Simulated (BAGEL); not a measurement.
**doublet GeH2SClF+: levels of theory compared**

Wanted: a comparison of 3 runs (ROHF/6-31G*, UHF/6-31G*, ROHF/def2-SVP) of doublet GeH2SClF+. 

The results are computed with BAGEL 1.2.2.

### Step 1. The system as given

GeH2SClF+: 6 atoms, total charge +1, spin state doublet. As SMILES of the parent species, `[F][GeH]([SH])[Cl]`. Geometry: relaxed at PBE0-D4/def2-TZVP. This is one conformer, not always the lowest. That shape belongs to the parent species and isn't relaxed for this state.

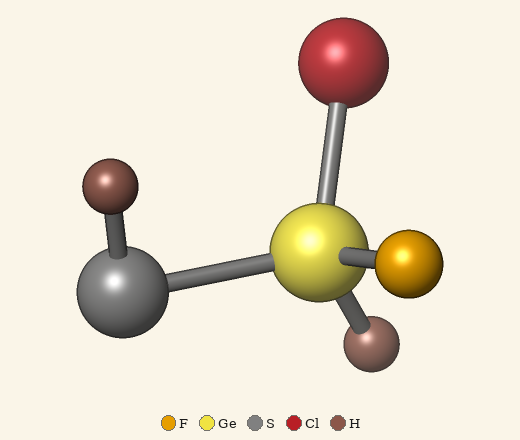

The structure, seen from a chosen angle (fluorine amber, germanium yellow, sulfur grey, chlorine red, hydrogen brown).

### Step 2. A single-point energy at ROHF/6-31G(d) (density fitting with qzvpp-jkfit, spherical functions) (run 1)

File hf.json:

```json
{ "bagel": [

{
  "title": "molecule",
  "basis": "6-31gs.json",
  "df_basis": "qzvpp-jkfit",
  "angstrom": "true",
  "geometry": [
    { "atom": "F", "xyz": [   -1.778500,   -0.396800,    0.303800 ] },
    { "atom": "Ge", "xyz": [   -0.267800,   -0.038800,   -0.456900 ] },
    { "atom": "S", "xyz": [    0.879200,    1.339200,    0.798800 ] },
    { "atom": "Cl", "xyz": [    0.697800,   -1.933500,   -0.613200 ] },
    { "atom": "H", "xyz": [   -0.558200,    0.551600,   -1.834200 ] },
    { "atom": "H", "xyz": [    1.069500,    0.414300,    1.755600 ] }
  ]
},
{
  "title": "rohf",
  "charge": 1,
  "nopen": 1
},
{
  "title": "print",
  "file": "orbitals.molden",
  "orbitals": "true"
}

]}
```

The basis set 6-31G* is read from a file made from the Basis Set Exchange's data (not shown).

On the command line:

```bash
BAGEL_NUM_THREADS=1 BAGEL hf.json > hf.out
```

What it wrote:

```text
* using 1 threads per process

  ===============================================================
  ===============================================================

  *** Geometry ***

  { "atom" : "F", "xyz" : [     -3.360878,     -0.749843,      0.574099 ] },
  { "atom" : "Ge", "xyz" : [     -0.506069,     -0.073321,     -0.863416 ] },
  { "atom" : "S", "xyz" : [      1.661447,      2.530721,      1.509513 ] },
  { "atom" : "Cl", "xyz" : [      1.318651,     -3.653785,     -1.158780 ] },
  { "atom" : "H", "xyz" : [     -1.054845,      1.042373,     -3.466136 ] },
  { "atom" : "H", "xyz" : [      2.021062,      0.782914,      3.317603 ] },

  Number of auxiliary basis functions:      635

  Since a DF basis is specified, we compute 2- and 3-index integrals:
    o Being stored without compression. Storage requirement is 0.038 GB

  Number of basis functions:       86
  Number of electrons      :       76

    * METHOD: MOLECULE                             0.42

  *** Open-shell HF ***

  === Nuclear Repulsion ===
   473.0811174627

      * DIIS with orbital gradients will be used.

  === ROHF iteration (6-31gs.json) ===
      0      -3032.18605207          0.03360792           0.34
      1      -3032.32538226          0.02446593           0.33
      2      -3032.37423639          0.01663587           0.33
[... 21 lines of this table left out ...]
     24      -3032.41309038          0.00000001           0.35
    * SCF iteration converged.

    * S^2 (ROHF) is 0.7500

    * Permanent dipole moment:
           (   -1.458131,    -2.172484,    -0.916318) a.u.

    * METHOD: ROHF                                 8.76

    * METHOD: PRINT                                0.01

  ===============================================================
```

Run time: 9.6 s. Hardware: 1 thread of Arm Neoverse V2, shared host; peak memory 0.17 GiB.

### Step 3. A single-point energy at UHF/6-31G(d) (density fitting with qzvpp-jkfit, spherical functions) (run 2)

File hf.json:

```json
{ "bagel" : [

{
  "title" : "molecule",
  "basis" : "6-31gs.json",
  "df_basis" : "qzvpp-jkfit",
  "angstrom" : "true",
  "geometry" : [
    { "atom" : "F", "xyz" : [      -1.778500,      -0.396800,       0.303800 ] },
    { "atom" : "Ge", "xyz" : [      -0.267800,      -0.038800,      -0.456900 ] },
    { "atom" : "S", "xyz" : [       0.879200,       1.339200,       0.798800 ] },
    { "atom" : "Cl", "xyz" : [       0.697800,      -1.933500,      -0.613200 ] },
    { "atom" : "H", "xyz" : [      -0.558200,       0.551600,      -1.834200 ] },
    { "atom" : "H", "xyz" : [       1.069500,       0.414300,       1.755600 ] }
  ]
},

{ "title" : "uhf", "charge" : 1, "nopen" : 1 },

{ "title" : "print", "file" : "orbitals.molden", "orbitals" : "true" }

]}
```

The basis set 6-31G* is read from a file made from the Basis Set Exchange's data (not shown).

On the command line:

```bash
BAGEL_NUM_THREADS=1 BAGEL hf.json > hf.out
```

What it wrote:

```text
* using 1 threads per process

  ===============================================================
  ===============================================================

  *** Geometry ***

  { "atom" : "F", "xyz" : [     -3.360878,     -0.749843,      0.574099 ] },
  { "atom" : "Ge", "xyz" : [     -0.506069,     -0.073321,     -0.863416 ] },
  { "atom" : "S", "xyz" : [      1.661447,      2.530721,      1.509513 ] },
  { "atom" : "Cl", "xyz" : [      1.318651,     -3.653785,     -1.158780 ] },
  { "atom" : "H", "xyz" : [     -1.054845,      1.042373,     -3.466136 ] },
  { "atom" : "H", "xyz" : [      2.021062,      0.782914,      3.317603 ] },

  Number of auxiliary basis functions:      635

  Since a DF basis is specified, we compute 2- and 3-index integrals:
    o Being stored without compression. Storage requirement is 0.038 GB

  Number of basis functions:       86
  Number of electrons      :       76

    * METHOD: MOLECULE                             0.44

  *** Open-shell HF ***

  === Nuclear Repulsion ===
   473.0811174627

      * DIIS with orbital gradients will be used.

  === UHF iteration (6-31gs.json) ===
      0      -3032.18605207          0.03360792           0.35
      1      -3032.32937535          0.02444901           0.34
      2      -3032.37886325          0.01661881           0.34
[... 21 lines of this table left out ...]
     24      -3032.41772195          0.00000001           0.33
    * SCF iteration converged.

    * S^2 (UHF) is 0.7608

    * Permanent dipole moment:
           (   -1.458987,    -2.175382,    -0.915875) a.u.

    * METHOD: UHF                                  8.91

    * METHOD: PRINT                                0.01

  ===============================================================
```

It took 9.6 s on 1 thread of Arm Neoverse V2, shared host; peak memory 0.17 GiB.

### Step 4. The energy at ROHF/def2-SVP (density fitting with qzvpp-jkfit) (run 3)

File job.json:

```json
{ "bagel": [

{
  "title": "molecule",
  "basis": "svp",
  "df_basis": "qzvpp-jkfit",
  "angstrom": true,
  "geometry": [
    { "atom": "F", "xyz": [      -1.778500,      -0.396800,       0.303800 ] },
    { "atom": "Ge", "xyz": [      -0.267800,      -0.038800,      -0.456900 ] },
    { "atom": "S", "xyz": [       0.879200,       1.339200,       0.798800 ] },
    { "atom": "Cl", "xyz": [       0.697800,      -1.933500,      -0.613200 ] },
    { "atom": "H", "xyz": [      -0.558200,       0.551600,      -1.834200 ] },
    { "atom": "H", "xyz": [       1.069500,       0.414300,       1.755600 ] }
  ]
},

{ "title": "rohf", "charge": 1, "nopen": 1 },

{ "title": "print", "file": "orbitals.molden", "orbitals": true }

]}
```

On the command line:

```bash
BAGEL_NUM_THREADS=1 BAGEL job.json > job.out
```

What it wrote:

```text
* using 1 threads per process

  ===============================================================
  ===============================================================

  *** Geometry ***

  { "atom" : "F", "xyz" : [     -3.360878,     -0.749843,      0.574099 ] },
  { "atom" : "Ge", "xyz" : [     -0.506069,     -0.073321,     -0.863416 ] },
  { "atom" : "S", "xyz" : [      1.661447,      2.530721,      1.509513 ] },
  { "atom" : "Cl", "xyz" : [      1.318651,     -3.653785,     -1.158780 ] },
  { "atom" : "H", "xyz" : [     -1.054845,      1.042373,     -3.466136 ] },
  { "atom" : "H", "xyz" : [      2.021062,      0.782914,      3.317603 ] },

  Number of auxiliary basis functions:      635

  Since a DF basis is specified, we compute 2- and 3-index integrals:
    o Being stored without compression. Storage requirement is 0.043 GB

  Number of basis functions:       92
  Number of electrons      :       76

    * METHOD: MOLECULE                             0.39

  *** Open-shell HF ***

  === Nuclear Repulsion ===
   473.0811174627

      * DIIS with orbital gradients will be used.

  === ROHF iteration (svp) ===
      0      -3031.92399624          0.03175568           0.38
      1      -3032.04884291          0.02249968           0.37
      2      -3032.09449608          0.01523872           0.37
[... 21 lines of this table left out ...]
     24      -3032.13190860          0.00000001           0.37
    * SCF iteration converged.

    * S^2 (ROHF) is 0.7500

    * Permanent dipole moment:
           (   -1.524057,    -2.096887,    -0.906779) a.u.

    * METHOD: ROHF                                 9.44

    * METHOD: PRINT                                0.01

  ===============================================================
```

Wall time 10 s (1 thread of Arm Neoverse V2, shared host); peak memory 0.18 GiB.

### Step 5. The series

```
run                                                                level   energy (Eh)   ⟨S²⟩  wall time
  1  ROHF/6-31G* (density fitting with qzvpp-jkfit, spherical functions)  -3032.413090  0.750      9.6 s
  2   UHF/6-31G* (density fitting with qzvpp-jkfit, spherical functions)  -3032.417722  0.761      9.6 s
  3                     ROHF/def2-SVP (density fitting with qzvpp-jkfit)  -3032.131909  0.750       10 s
```

### Step 6. Results

| quantity | value |
| --- | --- |
| run 3: total energy | -3032.13191 Eh |
| run 3: ⟨S²⟩ | 0.750 |

In words: Over the runs the total energy spans 7.777 eV. All runs together took 29 s, the longest 10 s.
